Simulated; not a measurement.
# Electron–phonon scattering in Pd(111) film of 3 layers, part 2 of 4

How good a conductor is Pd(111) film of 3 layers when only phonons scatter, and how much computing does the answer need?

DFT LDA, scalar-relativistic, plane waves, PAW.

So far: Set-up; Relaxation.

**3. Relaxing tightly for phonons**

Phonons are second derivatives about the minimum, so the remaining forces must be small: the thresholds are tightened.

File input.yaml:

```yaml
crystal:
  lattice:
    - [2.6438941445, -2.7747e-06, 0.0]
    - [-1.3219446693, 2.2896808814, 0.0]
    - [0.0, 0.0, 32.7835731424]
  atoms:
    - { symbol: Pd, position: [0.0, 0.0, 0.1668538179] }
    - { symbol: Pd, position: [0.3333333333, 0.6666666667, 0.2362736657] }
    - { symbol: Pd, position: [0.6666666667, 0.3333333333, 0.3056935135] }
  periodic: [true, true, false]
kpoints:
  mp_grid: { grid: [12, 12, 1] }
hamiltonian:
  xc: lda
scf:
  occupations: { method: methfessel_paxton, width: 0.2 }
output:
  forces: true
  stress: true
  eigenvalues: true
  write_density: true
  write_potential: true
  elf: true
  volumetric_format: npy
relax:
  adjacent_minimum: "off"
  f_tol: 0.001
  max_steps: 60
  cell: { stress_2d_tol: 0.002 }
```

Run with:

```sh
> dft run input.yaml --threads 4 --pin off --max-ram 16384MiB --backend cpu --events-out ev --progress --plain --runs-dir out
```

Numbers of over 12 decimals in the logs are rounded to 6 here.

What it wrote:

```text
[the first part of the log is left out]
  E_paw        = -10869.042045  (= ΣΔE_a)
  E_vpaw       = -996.831487  (= ΣTr[D̂ρ^β])
  E_aug_tail   = 0.000565  (compensation charges beyond the density's cutoff)
  E_ewald      = 123374.997072
  E_core_change = 2.042201  (= ΣΔE_core)
  E_smearing   = -0.005338  (= −TS)
  E_closure    = -0.000000  (closes the sum)
  Σ components = -20532.307411   (vs F -20532.307411, Δ=0.00e0)
--- Forces (eV/Å), atoms counted from 1 ---
  atom   1  Pd     0.00000000    -0.00000000    -0.00001694
  atom   2  Pd     0.00000000    -0.00000000     0.00000000
  atom   3  Pd    -0.00000000     0.00000000     0.00001694
  max |Σ_I F_I| component: 4.63e-18 eV/Å
--- 2D stress c σ (N/m, compression-positive) ---
       -0.000096       0.000000       0.000000
        0.000000      -0.000096      -0.000000
        0.000000      -0.000000      -0.000000
  P = ½ c Tr σ = -0.0001 N/m
--- Band table (eV; the first three rows and the last of 19) ---
[...]
--- Relaxed structure (4 steps of the walk, 4 accepted, 1 SCFs on fresh bases) ---
[...]
cell:  # Å, volume = 198.4173 Å³
    - [2.643603, -2.7743884537798467e-6, 0]
    - [-1.321799, 2.289429, 0]
    - [0, 0, 32.7835731424]
  atoms:
    - { symbol: Pd, position: [0, 0, 0.166865] }
    - { symbol: Pd, position: [0.333333, 0.666667, 0.236274] }
    - { symbol: Pd, position: [0.666667, 0.333333, 0.305682] }
```

It took 13 s on 4 threads of Arm Neoverse V1, shared host; peak memory 0.52 GiB.

Little changed from the start: no atom moved by 0.005 Å and no cell edge by 0.1 %.

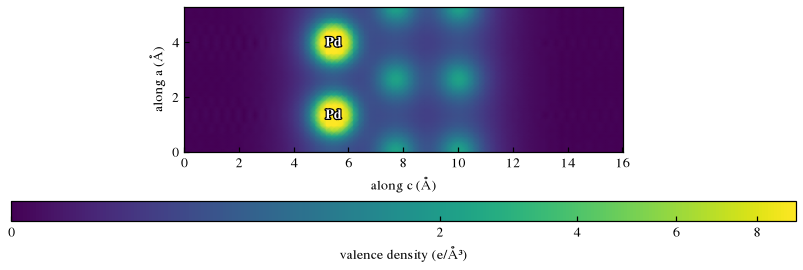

Valence density in the ca plane at fractional y = 0.000, with atoms of Pd within 0.2 Å of it. It is the smooth field of the valence electrons, not physical close to the nuclei. The map starts off the cell's origin, so that atoms lie inside it. The colour scale is stretched toward low values. The far vacuum is left out of the map.

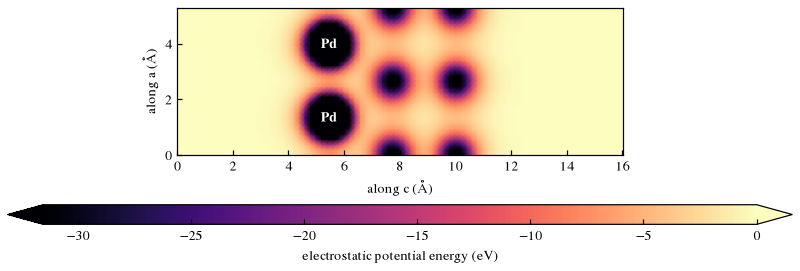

Electrostatic potential energy in the ca plane at fractional y = 0.000, with atoms of Pd within 0.2 Å of it. With pseudopotentials it is smooth inside the atoms' cores, unlike the true potential. The map starts off the cell's origin, so that atoms lie inside it. The far vacuum is left out of the map.

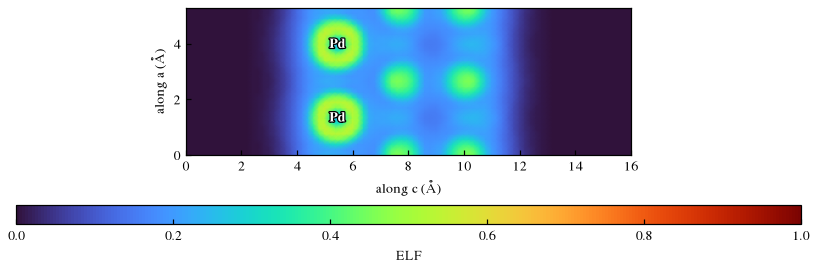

ELF in the ca plane at fractional y = 0.000, with atoms of Pd within 0.2 Å of it. It is the smooth field of the valence electrons, not physical close to the nuclei. The map starts off the cell's origin, so that atoms lie inside it. The far vacuum is left out of the map.

**4. Phonons: q 2×2×1, k 8×8×1**

Couplings are defined for a stable lattice alone, so phonons come first.

File input.yaml:

```yaml
crystal:
  lattice:
    - [2.6436031645, -2.7744e-06, 0.0]
    - [-1.3217991796, 2.2894288852, 0.0]
    - [0.0, 0.0, 32.7835731424]
  atoms:
    - { symbol: Pd, position: [0.0, 0.0, 0.1668653671] }
    - { symbol: Pd, position: [0.3333333333, 0.6666666667, 0.2362736657] }
    - { symbol: Pd, position: [0.6666666667, 0.3333333333, 0.3056819643] }
  periodic: [true, true, false]
kpoints:
  mp_grid: { grid: [8, 8, 1] }
hamiltonian:
  xc: lda
scf:
  occupations: { method: methfessel_paxton, width: 0.2 }
output:
  eigenvalues: true
phonons:
  method: dfpt
  qmesh: [2, 2, 1]
  temperatures: { t_max: 1000, t_step: 50 }
  qpath:
    path:
      - [0.0, 0.0, 0.0]
      - [0.5, 0.0, 0.0]
      - [0.33333333, 0.33333333, 0.0]
      - [0.0, 0.0, 0.0]
    npoints: 10
```

What it wrote:

```text
Warning: crystal.symmetry: narrowed to the stabiliser of the run's FFT grids — unitary ops 12 → 6. A phonons.method: dfpt run fills in the rows of the dynamical matrix that it does not solve by its symmetry operations, which is exact only for operations that map its FFT grids onto themselves: filled in by any other, the frequencies could depend on the order in which like atoms are typed, or, by more than the grids' own error, on where the crystal sits among the grids' points. Excluded: 6 operations. The run can therefore solve more perturbations, solve them on more k-points, or both, and cost more. [rest of the remark cut]
[...]
Crystal: 3 atoms, lattice volume = 198.417 Å³
Basis set: ecut = 420 eV, 3955 PW (Γ), exchange–correlation on 36×36×450 points (8 copies of the dense FFT grid, shifted against one another)
Bands: 33, of which v1, the nominal top of the filled ones, is band 27 counted from 1 (26 counted from 0)
Symmetry: 12 space group operations
k-points: 10 of 64 (irreducible under 6 space group operations, time reversal used)
[...]
SCF iter   1: F=—  HF=-20532.333703 eV  |F-HF|=—  |Δ(HF+E_count)|=         —  Δρ=1.13e-2  dr2=7.41e-1  ethr=1.77e-3  ⟨swp⟩=16.3  Hψ=2744  notcnv=0
[...]
SCF iter  13: F=-20532.275437 eV  HF=-20532.275437 eV  |F-HF|=2.91e-10  |Δ(HF+E_count)|=   2.29e-9  S|Δr|=    0.00e0  Δρ=3.92e-8  dr2=1.79e-12  ethr=1.00e-12  ⟨swp⟩=22.7  Hψ=3056  notcnv=0
SCF 1 converged in 13 iterations: F = -20532.275437 eV  dr2 = 1.79e-12
[...]
phonons: the bands overlap, so this run is a metal and interpolates without the dipole-dipole term. If the crystal is really an insulator or semiconductor, its LO-TO splitting is missing
NSCF: frozen V_eff on 10 k-points
[...]
DFPT response loops at q = (0, 0, 0) (fractional): preconditioner auto → none (partly filled bands, converged f_vac=0.745); β = 0.50; Broyden in place of MSR1
[...]
SCF converged after 13 iterations
Stability not checked: this state was not tested for a lower state beside it, because cold or Methfessel-Paxton smearing, or corrected tetrahedra, fill the levels in a way that the test cannot read (fill_not_monotonic; see scf.lower_state_search)
Free energy (F): -20532.275437 eV
[...]
Internal energy: -20532.269931 eV  (E = F + TS)
E sigma→0 (E₀):  -20532.274061 eV
Entropy (-TS):   -0.005507 eV (-1.836 meV/atom)
Fermi energy:    -5.902370 eV
Step filling:    the computed levels leave a gap of 0.0068 eV = 0.0 smearing widths at the electron count; against every level under it full and every level over it empty, smearing changes F+E_penalty+E_count by -1.531 meV and its σ→0 estimate by -0.155 meV
[...]
--- Band table (eV; the first three rows and the last of 10) ---
  k-point 0: bands = [... 23 lower, -6.9786, -6.9786, -6.3980, -6.3980, -6.0620, -5.9479, -5.9479, -4.7324, ... 2 higher]
  k-point 1: bands = [... 23 lower, -7.3970, -7.1637, -7.1347, -6.5999, -6.4422, -5.9467, -4.9336, -3.1966, ... 2 higher]
  k-point 2: bands = [... 23 lower, -7.5598, -7.1646, -7.0055, -6.5530, -6.1310, -5.9605, -3.5305, -0.9650, ... 2 higher]
  k-point 9: bands = [... 23 lower, -7.0853, -6.3052, -6.3027, -5.9984, -0.0571, 0.4742, 1.1651, 2.6651, ... 2 higher]
--- Phonons (Γ-DFPT): 6 representative perturbations + reference (Σ response iterations 42) ---
  ASR residual: 1.335e-4 → 0.000e0 eV/Å²; symmetrization residual: 7.690e-5 eV/Å²
  The last average, over the group as it would stand without the narrowing to the FFT grids, took up to 1.808e-5 eV/Å² of the zone centre's force constants
  ASR residual per site (eV/Å²): 9.39e-5 1.33e-4 8.64e-5
  Γ frequencies (cm⁻¹): 0.00 0.00 0.00 30.27 30.27 84.47 84.47 121.28 212.27
--- Phonons (arbitrary-q DFPT): 2 irreducible q on the 2×2×1 mesh ---
  q = [0.0000, 0.0000, 0.0000] (star 1, of the zone-centre solve; hermiticity 1.31e-5, symmetrization 2.76e-6, taken by the last average 1.54e-6): -0.00 0.00 0.00 30.27 30.27 84.47 84.47 121.28 212.27
  q = [0.0000, -0.5000, 0.0000] (star 3, 9 solved perturbations in 267 linear systems a pass and spin channel, the states on 34 of 64 k-point pairs; hermiticity 2.56e-6, symmetrization 7.90e-7, taken by the last average 7.22e-7): 88.96 91.23 137.40 140.57 151.91 164.08 226.98 232.44 258.01
  sum rule: each row above includes the acoustic sum rule's correction from the zone centre's row sums; it moved no ω² by more than (0.58 cm⁻¹)²
  mesh force constants: q→R imaginary residual 1.05e-17; ASR residual 1.335e-4 → 0.000e0 eV/Å²; symmetrization residual 1.421e-14 eV/Å²
  interpolated dispersion: 31 rows × 9 modes
  density of states and harmonic sums: on the 28×28×1 q-mesh, interpolated from the force constants of a 2×2×1 supercell (no non-analytic term)
  largest difference from the sums on the solved wave vectors: F 9.98e-2 eV, S 1.58e-4 and C_V 5.77e-5 eV/K
  zero-point energy: 0.082393 eV/cell   skipped modes (ω ≤ 0): 11, of them read as no rigid motion or as one in doubt: 8 (7.653e-2 modes/cell left out, lowest -18.12 cm⁻¹)   left out of the sums: 8.93e-3 of the cell's modes: C_V's classical limit lies that fraction below 3 k_B per atom; for a crystal, a wire or a layer, F and S can be off by more, and a phonons.interpolated_qmesh denser along its periods is the remedy for the sampling
```

It took 1.7 min on 4 threads; peak memory 0.9 GiB; 6.6 min of CPU time.

This step gave:

```yaml
zero_point_energy: 0.08239 eV/cell
share_of_imaginary_modes_in_the_plain_interpolation_between_solved_wavevectors: 0.0091
highest_frequency_solved_or_plainly_interpolated: 258.0 cm⁻¹
```

Solved on the 2×2×1 mesh alone; all other wavevectors are interpolated. Phonon branches along the path, in cm⁻¹:

```
point  branch 1  branch 2  branch 3  branch 4  branch 5  branch 6  branch 7  branch 8  branch 9
    Γ         0         0         0        30        30        84        84       121       212
    M        89        91       137       141       152       164       227       232       258
    K        93        93       133       197       197       202       211       228       228
    Γ         0         0         0        30        30        84        84       121       212
```

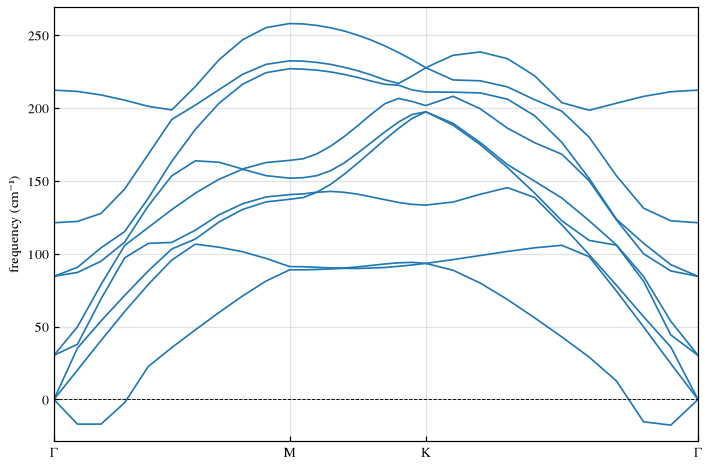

Phonon branches along the path.

Among the solved wavevectors the lowest mode, translations apart, is 30.3 cm⁻¹, so these are real on this k mesh.

**5. Electron–phonon run: q 2×2×1, k 8×8×1, scattering 12×12×1**

The cheapest meshes give a first estimate and the cost of a run.

Edit input.yaml of step 4 so:

```diff
@@ -29 +29,5 @@
     npoints: 10
+  electrical_resistivity:
+    mesh: [12, 12, 1]
+    temperatures: [20.0, 50.0, 77.0, 100.0, 150.0, 200.0, 300.0, 400.0, 600.0, 800.0]
+  electron_occupations: "off"
```

What it wrote:

```text
[the first part of the log is left out]
  E_nonlocal   = 669.357586
  E_hartree    = 132374.579804
  E_xc         = -502.776204
  E_vxc        = -633.650439  (∫ρ·V_xc dr)
  E_paw        = -10869.105502  (= ΣΔE_a)
  E_vpaw       = -996.926955  (= ΣTr[D̂ρ^β])
  E_aug_tail   = 0.000565  (compensation charges beyond the density's cutoff)
  E_ewald      = 123374.997072
  E_core_change = 2.042201  (= ΣΔE_core)
  E_smearing   = -0.005507  (= −TS)
  E_closure    = 0.000000  (closes the sum)
  Σ components = -20532.275437   (vs F -20532.275437, Δ=0.00e0)
--- Band table (eV; the first three rows and the last of 10) ---
  k-point 0: bands = ["-90.0482", "-89.7118", "-89.7105", "-55.7882", "-55.6249", "-55.6249", "-55.3637", "-55.3637", "-55.3623", "-55.3623", "-55.2472", "-55.1967", "-12.9029", "-11.5957", "-11.5510", "-9.2605", "-8.9297", "-8.9297", "-8.6472", "-8.6472", "-8.5607", "-8.5607", "-8.5459", "-6.9786", "-6.9786", "-6.3980", "-6.3980", "-6.0620", "-5.9479", "-5.9479", "-4.7324", "-0.2088", "-0.0413"]
  k-point 1: bands = ["-90.0387", "-89.7025", "-89.7014", "-55.7756", "-55.6996", "-55.6428", "-55.4352", "-55.4330", "-55.3812", "-55.3793", "-55.2350", "-55.1929", "-12.3692", "-11.1202", "-11.0677", "-9.2649", "-9.2289", "-9.0609", "-8.7122", "-8.5745", "-8.5524", "-8.3217", "-8.1782", "-7.3970", "-7.1637", "-7.1347", "-6.5999", "-6.4422", "-5.9467", "-4.9336", "-3.1966", "0.2037", "0.4384"]
  k-point 2: bands = ["-90.0159", "-89.6799", "-89.6792", "-55.8755", "-55.7570", "-55.6856", "-55.6085", "-55.5854", "-55.4231", "-55.4203", "-55.2089", "-55.1842", "-11.3393", "-10.7668", "-10.3784", "-9.9929", "-9.3471", "-9.1351", "-8.4557", "-8.2028", "-8.0621", "-7.8989", "-7.5649", "-7.5598", "-7.1646", "-7.0055", "-6.5530", "-6.1310", "-5.9605", "-3.5305", "-0.9650", "1.3943", "1.8555"]
  k-point 9: bands = ["-89.9767", "-89.6412", "-89.6412", "-56.0307", "-55.9013", "-55.8015", "-55.7606", "-55.6718", "-55.6309", "-55.5869", "-55.1701", "-55.1667", "-10.5142", "-10.1951", "-10.1576", "-9.8771", "-9.4053", "-9.0657", "-8.8261", "-8.4401", "-8.1215", "-7.9648", "-7.5660", "-7.0853", "-6.3052", "-6.3027", "-5.9984", "-0.0571", "0.4742", "1.1651", "2.6651", "3.3234", "3.7351"]
--- Phonons (Γ-DFPT): 6 representative perturbations + reference (Σ response iterations 37) ---
  ASR residual: 3.587e-5 → 0.000e0 eV/Å²; symmetrization residual: 2.969e-7 eV/Å²
  The last average, over the group as it would stand without the narrowing to the FFT grids, took up to 1.741e-7 eV/Å² of the zone centre's force constants
  ASR residual per site (eV/Å²): 2.95e-5 3.59e-5 2.96e-5
  Γ frequencies (cm⁻¹): 0.00 0.00 0.00 30.28 30.28 84.47 84.47 121.27 212.27
--- Phonons (arbitrary-q DFPT): 2 irreducible q on the 2×2×1 mesh ---
  q = [0.0000, 0.0000, 0.0000] (star 1, of the zone-centre solve; hermiticity 4.57e-8, symmetrization 1.26e-8, taken by the last average 1.48e-8): -0.00 0.00 0.00 30.28 30.28 84.47 84.47 121.27 212.27
  q = [0.0000, -0.5000, 0.0000] (star 3, 9 solved perturbations in 267 linear systems a pass and spin channel, the states on 34 of 64 k-point pairs; hermiticity 2.59e-8, symmetrization 5.54e-9, taken by the last average 7.04e-9): 88.95 91.22 137.40 140.57 151.91 164.08 226.98 232.44 258.01
  sum rule: each row above includes the acoustic sum rule's correction from the zone centre's row sums; it moved no ω² by more than (0.30 cm⁻¹)²
  mesh force constants: q→R imaginary residual 1.05e-17; ASR residual 3.587e-5 → 0.000e0 eV/Å²; symmetrization residual 1.243e-14 eV/Å²
  interpolated dispersion: 31 rows × 9 modes
  density of states and harmonic sums: on the 28×28×1 q-mesh, interpolated from the force constants of a 2×2×1 supercell (no non-analytic term)
  largest difference from the sums on the solved wave vectors: F 9.98e-2 eV, S 1.58e-4 and C_V 5.77e-5 eV/K
  zero-point energy: 0.082393 eV/cell   skipped modes (ω ≤ 0): 11, of them read as no rigid motion or as one in doubt: 8 (7.653e-2 modes/cell left out, lowest -18.12 cm⁻¹)   left out of the sums: 8.93e-3 of the cell's modes: C_V's classical limit lies that fraction below 3 k_B per atom; for a crystal, a wire or a layer, F and S can be off by more, and a phonons.interpolated_qmesh denser along its periods is the remedy for the sampling
Error: electrical resistivity: the mode of lowest frequency at the wavevector [0.0000, 0.0833, 0.0000] is imaginary, -17.97 cm⁻¹ (written negative): every mode at the wavevectors of the force constants' own supercell is real, and this one is interpolated between them; take force constants of more repeats (phonons.supercell, under dfpt phonons.qmesh), or, with a block electrical_resistivity or superconductivity, name a file of force constants under which the crystal is stable (phonons.electron_phonon_force_constants)
The harmonic force constants that this run solved are whole in <dir>
```

Wall time 95 s (4 threads); peak memory 0.91 GiB.

The run ended with an error.

The program's message: “electrical resistivity: the mode of lowest frequency at the wavevector [0.0000, 0.0833, 0.0000] is imaginary, -17.97 cm⁻¹ (written negative): every mode at the wavevectors of the force constants' own …”

The run stops because a mode is imaginary on the scattering mesh, where no scattering rate is defined; denser k meshes, other smearings and, between solved wavevectors, finer q meshes show whether the instability is real.

[end of part 2 of 4]

[Logs are printed without paths, hosts, clocks, repeated set-up lines and the standing remarks that a program may print on its own settings, such as how far it seeks lower states.]

[Hosts, paths, dates, database ids (printed as entryN), source tags and the programs' standing remarks are cut or masked in the printed files.]
